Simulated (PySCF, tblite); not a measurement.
# C3H10GaNSi: geometry, infrared bands and NMR shifts

What infrared bands and NMR shifts should C3H10GaNSi (`C[CH2][GaH2-][N+]#C[SiH3]`) show?

Computed with tblite 0.8.0 and PySCF 2.14.0, with density-fitted response routines of our own, on a single molecule in the gas phase. Atoms count from 0, in the outputs and in this text.

### Step 1. The molecule as given

16 atoms, charge 0, multiplicity 1; geometry from: force field or distance geometry start.

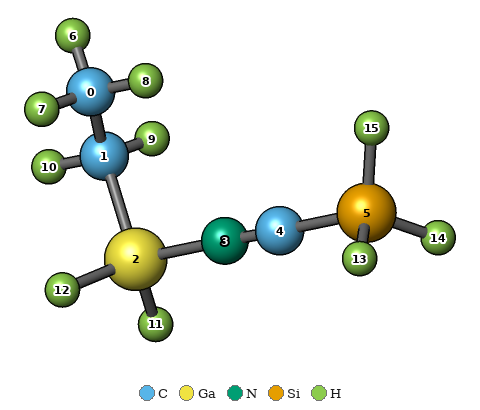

As it starts; carbon blue, gallium yellow, nitrogen teal, silicon amber, hydrogen green, atoms numbered.

### Step 2. Relaxing the molecule with GFN2-xTB

What the job is given:

```
{"job": {"kind": "relax", "xc": "GFN2-xTB", "basis": "xTB"}, "charge": 0, "multiplicity": 1}
C     -2.106100     1.089600    -0.197200
C     -2.192800    -0.422500    -0.222100
Ga    -0.745200    -1.230600     0.943000
N      0.911400    -0.593300     0.366900
C      1.940400    -0.210100     0.030400
Si     3.550700     0.408300    -0.533800
H     -2.920100     1.513900    -0.838800
H     -2.240100     1.475700     0.843800
H     -1.128700     1.429800    -0.589200
H     -2.062400    -0.798100    -1.246800
H     -3.179900    -0.760000     0.166600
H     -0.800800    -2.834400     0.813900
H     -1.003700    -0.794600     2.481500
H      4.413900     0.662700     0.635800
H      4.189600    -0.586700    -1.393700
H      3.366000     1.659200    -1.271900
```

The run is started by

```bash
OMP_NUM_THREADS=1 python probes_run.py task.json out
```

This one command runs all jobs of the session in turn.

Log:

```text
step      E/eV     max force
  0    -470.49722    2.076
  1    -470.65310    1.631
  2    -470.78447    1.399
  3    -470.77938    2.895
  4    -470.83239    0.492
  5    -470.84690    0.372
  6    -470.86670    0.702
  7    -470.88458    0.584
  8    -470.90252    0.351
  9    -470.91811    0.349
 10    -470.92935    0.311
 11    -470.93513    0.182
 12    -470.93957    0.191
 13    -470.94486    0.176
 14    -470.94847    0.175
 15    -470.95070    0.127
 16    -470.95251    0.085
 17    -470.95427    0.126
 18    -470.95559    0.123
 19    -470.95645    0.082
 20    -470.95716    0.066
 21    -470.95807    0.110
 22    -470.95913    0.112
 23    -470.96000    0.088
 24    -470.96051    0.048
 25    -470.96083    0.063
 26    -470.96106    0.056
 27    -470.96121    0.029
 28    -470.96132    0.022
 29    -470.96141    0.039
 30    -470.96151    0.042
 31    -470.96159    0.026
 32    -470.96166    0.022
 33    -470.96172    0.025
 34    -470.96177    0.033
 35    -470.96183    0.026
 36    -470.96187    0.018
 37    -470.96192    0.017
 38    -470.96196    0.029
 39    -470.96202    0.032
 40    -470.96209    0.024
 41    -470.96215    0.022
 42    -470.96221    0.026
 43    -470.96228    0.030
 44    -470.96236    0.028
 45    -470.96243    0.024
 46    -470.96248    0.016
 47    -470.96251    0.013
 48    -470.96254    0.012
 49    -470.96257    0.015
 50    -470.96260    0.018
 51    -470.96264    0.020
 52    -470.96269    0.019
 53    -470.96274    0.019
 54    -470.96277    0.013
 55    -470.96280    0.012
 56    -470.96283    0.013
 57    -470.96284    0.012
 58    -470.96285    0.009
```

The steps of the relaxation: (not every step is listed) (the energy doesn't fall at every step)

| step | energy from step 0 (eV) | largest force (eV/Å) |
| --- | --- | --- |
| 0 | 0.0000 | 2.0764 |
| 1 | -0.1559 | 1.6310 |
| 2 | -0.2872 | 1.3993 |
| 3 | -0.2822 | 2.8947 |
| 4 | -0.3352 | 0.4920 |
| 5 | -0.3497 | 0.3717 |
| 6 | -0.3695 | 0.7018 |
| 7 | -0.3874 | 0.5835 |
| 8 | -0.4053 | 0.3510 |
| 12 | -0.4423 | 0.1912 |
| 16 | -0.4553 | 0.0854 |
| 20 | -0.4599 | 0.0657 |
| 24 | -0.4633 | 0.0479 |
| 28 | -0.4641 | 0.0220 |
| 32 | -0.4644 | 0.0223 |
| 36 | -0.4646 | 0.0181 |
| 40 | -0.4649 | 0.0242 |
| 44 | -0.4651 | 0.0284 |
| 48 | -0.4653 | 0.0117 |
| 52 | -0.4655 | 0.0192 |
| 53 | -0.4655 | 0.0191 |
| 54 | -0.4655 | 0.0132 |
| 55 | -0.4656 | 0.0122 |
| 56 | -0.4656 | 0.0132 |
| 57 | -0.4656 | 0.0116 |
| 58 | -0.4656 | 0.0093 |

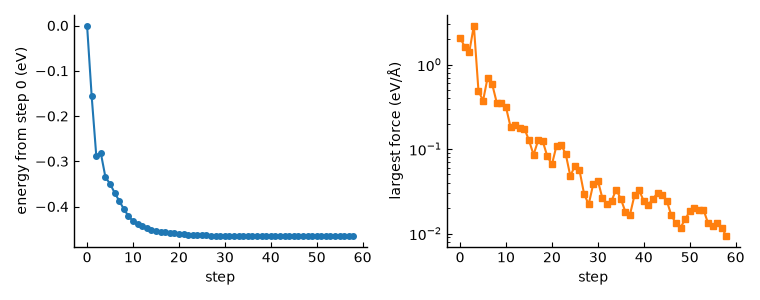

Energy and largest force along the relaxation.

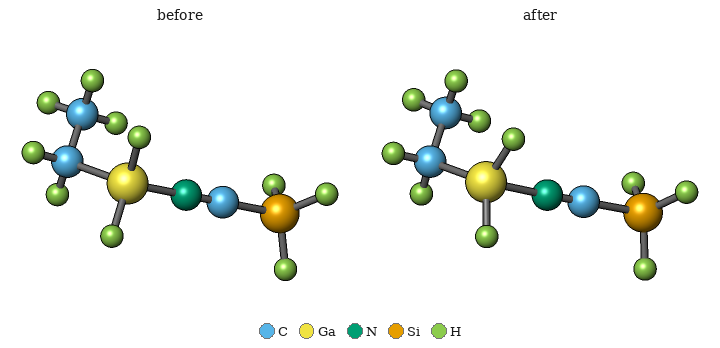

Before and after, at one scale.

Close pairs (by a distance rule), those that changed most:

| bond | before (Å) | after (Å) | change (Å) |
| --- | --- | --- | --- |
| Ga2–N3 | 1.866 | 1.966 | +0.100 |
| Ga2–H12 | 1.620 | 1.545 | -0.074 |
| C4–Si5 | 1.815 | 1.880 | +0.065 |
| Ga2–H11 | 1.610 | 1.545 | -0.064 |
| C0–H6 | 1.120 | 1.091 | -0.029 |
| C0–H7 | 1.118 | 1.092 | -0.027 |
| C0–C1 | 1.515 | 1.535 | +0.020 |
| Si5–H13 | 1.476 | 1.459 | -0.017 |

The end geometry stands in the next job.

### Step 3. Harmonic vibrations with GFN2-xTB

What the job is given:

```
{"job": {"kind": "ir", "xc": "GFN2-xTB", "basis": "xTB"}, "charge": 0, "multiplicity": 1}
C     -2.110339     1.108109    -0.199125
C     -2.198426    -0.423287    -0.256911
Ga    -0.886058    -1.302341     1.010475
N      0.856381    -0.645130     0.379609
C      1.876999    -0.241475     0.032151
Si     3.548531     0.410740    -0.529788
H     -2.890945     1.573265    -0.803507
H     -2.221918     1.459066     0.828676
H     -1.142534     1.455761    -0.566950
H     -2.040310    -0.761970    -1.290837
H     -3.224343    -0.726257    -0.001925
H     -0.518169    -2.798401     0.888250
H     -0.708014    -0.729040     2.434459
H      4.306821     0.625782     0.697531
H      4.091945    -0.640863    -1.382552
H      3.252778     1.644984    -1.250967
```

Log:

```text
mode    cm-1     km/mol
  1      -3.3      0.08
  2      17.8      1.24
  3      36.9      0.60
  4      59.1      0.02
  5     112.5      1.46
  6     153.6      1.07
  7     183.3      0.12
  8     209.1      0.66
  9     224.9      0.06
 10     250.1      9.68
 11     378.2     97.20
 12     490.4     23.27
 13     510.7     15.49
 14     535.2     44.63
 15     537.9     76.52
 16     556.1    336.97
 17     613.2    144.93
 18     653.1    237.46
 19     723.4    278.63
 20     746.1    207.67
 21     750.3    164.73
 22     758.9    468.37
 23     926.2     15.35
 24     984.6     13.68
 25    1032.6      6.35
 26    1221.4      7.98
 27    1227.6     47.63
 28    1407.5      0.05
 29    1459.6      6.74
 30    1498.4      0.54
 31    1503.1      2.10
 32    1659.8     90.45
 33    1764.0    473.15
 34    2260.6    261.36
 35    2315.8    190.85
 36    2323.2    140.23
 37    2326.0    233.04
 38    2858.3     51.32
 39    2879.3     43.70
 40    2969.4     49.14
 41    2973.9     58.34
 42    2984.9     33.77
```

The strongest bands and the atoms that carry them (share of the mass-weighted mode):

| cm⁻¹ | km/mol | atoms |
| --- | --- | --- |
| 556 | 337.0 | H11 41 %, H12 13 % |
| 653 | 237.5 | H12 22 %, N3 12 %, H11 12 %, H10 11 % |
| 723 | 278.6 | H12 49 %, H11 47 % |
| 746 | 207.7 | H14 51 %, H13 40 % |
| 759 | 468.4 | H15 30 %, H14 29 %, H13 27 %, Si5 11 % |
| 1764 | 473.1 | H11 50 %, H12 48 % |
| 2261 | 261.4 | C4 57 %, N3 42 % |
| 2326 | 233.0 | H13 87 % |

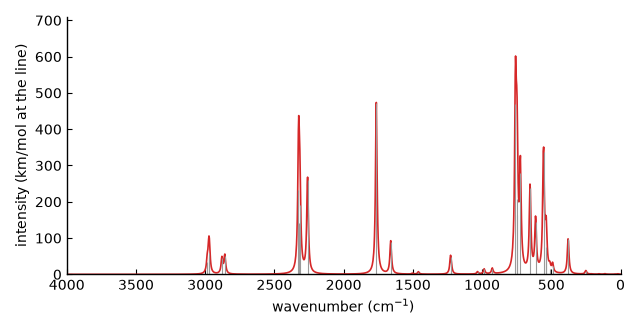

The infrared spectrum from these modes, unscaled. Lines are broadened to a width of 14 cm⁻¹ (Lorentzian).

### Step 4. NMR shieldings: PBE0/pcSseg-1

Settings changed since step 3:

```diff
@@ -1,2 +1,2 @@
-{"job": {"kind": "ir", "xc": "GFN2-xTB", "basis": "xTB"}, "charge": 0, "multiplicity": 1}
+{"job": {"kind": "nmr", "xc": "PBE0", "basis": "pcSseg-1"}, "charge": 0, "multiplicity": 1}
 C     -2.110339     1.108109    -0.199125
```

Method: GIAO PBE0/pcSseg-1 NMR shielding, non-relativistic, gas phase.

Log:

```text
coarse grid: 59208 points
cycle   1  E = -2388.4565657445  dE = -3.018e-01  |g| = 1.006e+00  |ddm| = 3.552e+00
cycle   2  E = -2388.3213782169  dE =  1.352e-01  |g| = 1.301e+00  |ddm| = 1.218e+00
cycle   3  E = -2388.5433689330  dE = -2.220e-01  |g| = 3.516e-01  |ddm| = 8.316e-01
cycle   4  E = -2388.5675017652  dE = -2.413e-02  |g| = 9.942e-02  |ddm| = 2.145e-01
cycle   5  E = -2388.5693013537  dE = -1.800e-03  |g| = 1.549e-02  |ddm| = 6.972e-02
cycle   6  E = -2388.5693628919  dE = -6.154e-05  |g| = 4.702e-03  |ddm| = 1.680e-02
cycle   7  E = -2388.5693674536  dE = -4.562e-06  |g| = 9.908e-04  |ddm| = 4.387e-03
final grid: 123552 points
cycle   8  E = -2388.5693914012  dE =  1.975e-07  |g| = 1.455e-03  |ddm| = 2.325e-03
cycle   9  E = -2388.5693900152  dE =  1.386e-06  |g| = 2.934e-03  |ddm| = 2.857e-03
cycle  10  E = -2388.5693918293  dE = -1.814e-06  |g| = 4.829e-04  |ddm| = 1.776e-03
cycle  11  E = -2388.5693918771  dE = -4.781e-08  |g| = 5.823e-05  |ddm| = 3.170e-04
cycle  12  E = -2388.5693918779  dE = -7.362e-10  |g| = 3.079e-06  |ddm| = 5.067e-05
converged SCF energy = -2388.5693918779

GIAO shielding tensors (ppm)
atom      isotropic    diamagn.    paramagn.     s11        s22        s33       span
  0 C      171.455     248.218     -76.763    161.311    166.902    186.153     24.843
  1 C      179.960     250.774     -70.814    172.243    179.527    188.109     15.866
  2 Ga    1512.534    2638.372   -1125.838   1454.187   1472.775   1610.641    156.454
  3 N      -38.820     337.446    -376.266   -222.267   -217.818    323.624    545.892
  4 C       53.338     269.774    -216.436    -51.426    -48.894    260.335    311.761
  5 Si     444.848     879.768    -434.920    443.008    445.406    446.130      3.122
  6 H       30.096      29.298       0.797     24.720     27.522     38.045     13.325
  7 H       30.365      31.026      -0.662     25.849     28.996     36.249     10.400
  8 H       30.612      33.868      -3.256     25.606     30.268     35.962     10.356
  9 H       31.021      32.113      -1.093     26.762     29.012     37.287     10.525
 10 H       31.080      29.699       1.381     25.965     29.010     38.266     12.301
 11 H       27.693      28.905      -1.212     20.943     23.528     38.608     17.665
 12 H       27.773      29.562      -1.789     21.466     23.891     37.962     16.495
 13 H       27.333      27.390      -0.057     23.774     25.851     32.373      8.599
 14 H       27.349      27.505      -0.156     23.814     25.864     32.370      8.556
 15 H       27.321      28.762      -1.441     23.647     26.250     32.065      8.418
```

Run time: 53 s. Hardware: 1 thread of Arm Neoverse N1, shared host; peak memory 0.79 GiB.

The references, computed at this level on geometries of the same kind, shield at (ppm): 1H TMS 31.72, 13C TMS 186.9, 29Si TMS 349.2, 15N NH3 267.7. Their shielding less the atom's gives the shift. The references are single molecules in the gas phase, so shifts against H2O, NH3, PH3, H3PO4 or CFCl3 are not on the usual liquid scales and can be off by tens of ppm. Atoms listed in one row are averaged.

| atoms | environment | σ (ppm) | δ (ppm) |
| --- | --- | --- | --- |
| C4 | nitrilium-type carbon | 53.3 | 133.6 |
| C0 | methyl carbon | 171.5 | 15.5 |
| C1 | sp3 CH2 bonded to Ga | 180.0 | 7.0 |
| H13, H14, H15 | hydrogen on a silicon bonded to C | 27.33 | 4.38 |
| H11, H12 | hydrogen on a Ga bonded to C, N | 27.73 | 3.98 |
| H6, H7, H8 | hydrogen on a methyl carbon | 30.36 | 1.36 |
| H9, H10 | hydrogen on an sp3 CH2 bonded to Ga | 31.05 | 0.67 |
| Ga2 | Ga bonded to C, N, 2 H | 1513 | – |
| N3 | donor nitrogen of a Lewis adduct | -38.8 | 306.5 |
| Si5 | silicon bonded to C, 3 H | 444.8 | -95.7 |

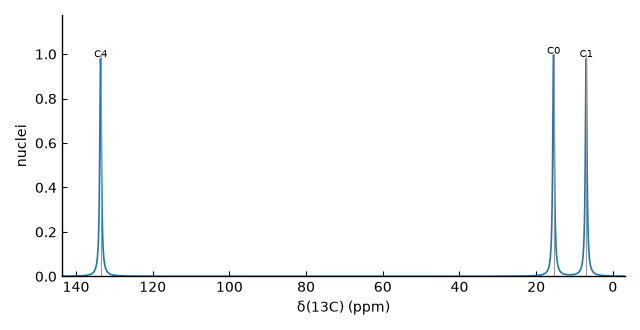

13C lines at the computed shifts, without couplings. Lines are broadened to a width of 0.51 ppm (Lorentzian).

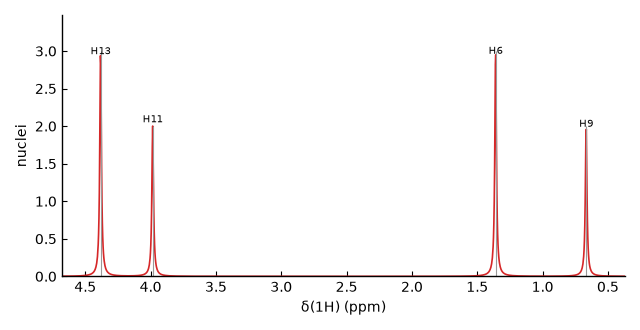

1H lines at the computed shifts, without couplings. Lines are broadened to a width of 0.01 ppm (Lorentzian).

Charges from the same density, by scheme (e):

| atoms | Mulliken | IAO | Hirshfeld | ESP fit |
| --- | --- | --- | --- | --- |
| C0 | -0.28 | -0.40 | -0.13 | 0.00 |
| C1 | -0.63 | -0.53 | -0.19 | -0.16 |
| Ga2 | 0.61 | 0.38 | 0.26 | 0.42 |
| N3 | -0.36 | -0.08 | -0.06 | -0.10 |
| C4 | -0.03 | -0.07 | 0.06 | 0.05 |
| Si5 | 0.60 | 0.64 | 0.41 | 0.46 |

Hirshfeld charges:

C0 -0.13; C1 -0.19; Ga2 0.26; N3 -0.06; C4 0.06; Si5 0.41; H6 0.03; H7 0.03; H8 0.02; H9 0.02; H10 0.02; H11 -0.17; H12 -0.17; H13 -0.04; H14 -0.04; H15 -0.04

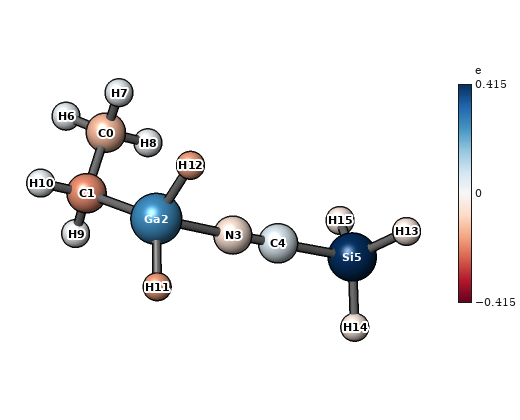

Hirshfeld charges, as colours on the atoms.

Mayer bond orders: C0–C1 1.04, C1–Ga2 0.82, Ga2–N3 0.27, N3–C4 2.75, C4–Si5 0.79.

### Step 5. Results

| quantity | value |
| --- | --- |
| strongest single infrared mode (GFN2-xTB) | 1764 cm⁻¹, 473 km/mol |
| zero-point energy (GFN2-xTB) | 67.3 kcal/mol |
| 13C shifts against TMS (PBE0/pcSseg-1) | 133.6, 15.5, 7.0 ppm |
| 1H shifts against TMS (PBE0/pcSseg-1, means over atoms taken as alike) | 4.38, 3.98, 1.36, 0.67 ppm |
| 15N shifts against NH3 (PBE0/pcSseg-1) | 306.5 ppm |
| 29Si shifts against TMS (PBE0/pcSseg-1) | -95.7 ppm |
| shieldings of Ga (PBE0/pcSseg-1) | Ga2 1512.5 ppm |

**Reading.** The optimisation took 58 steps and gained 0.466 eV; among the close pairs (by a distance rule), Ga2–N3 changed most, from 1.866 to 1.966 Å. The lowest mode is slightly imaginary (3i cm⁻¹), a soft motion within the noise of the Hessian, so the minimum is not strictly shown. The strongest single mode, at 1764 cm⁻¹, moves mainly H11 and H12. Unscaled tight-binding wavenumbers are off by several per cent, some by more. Its intensities can rank the bands wrongly. At PBE0/pcSseg-1: The largest span, 546 ppm, is at N3, where the paramagnetic term is -376 ppm. Spin-orbit coupling is left out, which matters for shieldings and couplings at and beside the heavy atoms.
